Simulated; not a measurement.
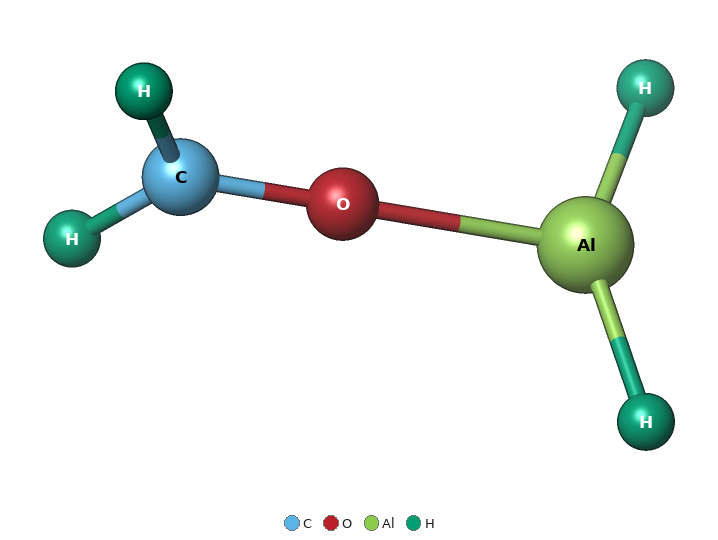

State: charge +1, singlet. The computed structure is the end point of a PBE0-D4/def2-TZVP optimisation. No frequency run is at hand to confirm it as a minimum. Method: RKS PBE0-D4/def2-TZVPP.

Q: Give the HOMO energy (Kohn–Sham orbital) at this level.

A: −14.03 eV.

Q: Estimate the LUMO energy (Kohn–Sham orbital).

A: −8.41 eV.

Q: Give the dispersion correction at this level.

A: −5.8 kJ/mol.

Run time: the PBE0-D4/def2-TZVPP run behind this (7 atoms in its input) took 1.8 s on 2 threads of Arm Neoverse V2. The host was shared, and the program was a development build.
